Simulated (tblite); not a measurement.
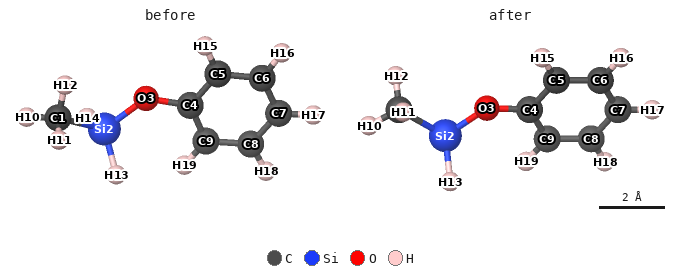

The structure of C₇H₁₀OSi before (left) and after (right) a relaxation, at one scale.

A ball-and-stick model, seen at a tilt.

Computed with GFN2-xTB geometry optimisation, gas phase in tblite 0.8.0. 

**Describe what moved and what it gained.**

H11 moves most after the best rigid fit: 0.88 Å. By element the largest moves are H 0.88 Å, O 0.34 Å, C 0.30 Å, Si 0.26 Å. Among the contacts that change: Si2–O3 1.686 → 1.629 Å, O3–C4 1.395 → 1.348 Å, C1–H11 1.109 → 1.086 Å, C1–H10 1.101 → 1.085 Å. Bond angles that change, for instance: C1–Si2–H14 104.3° → 111.8°, Si2–C1–H12 104.5° → 111.7°, H10–C1–H11 113.8° → 107.8°. Groups turn about C1–Si2 by about 35°, Si2–O3 by about 30°. After 123 geometry steps the energy has fallen by 0.344 eV. The run took 3.7 s on 1 thread of AMD EPYC, on a shared host.
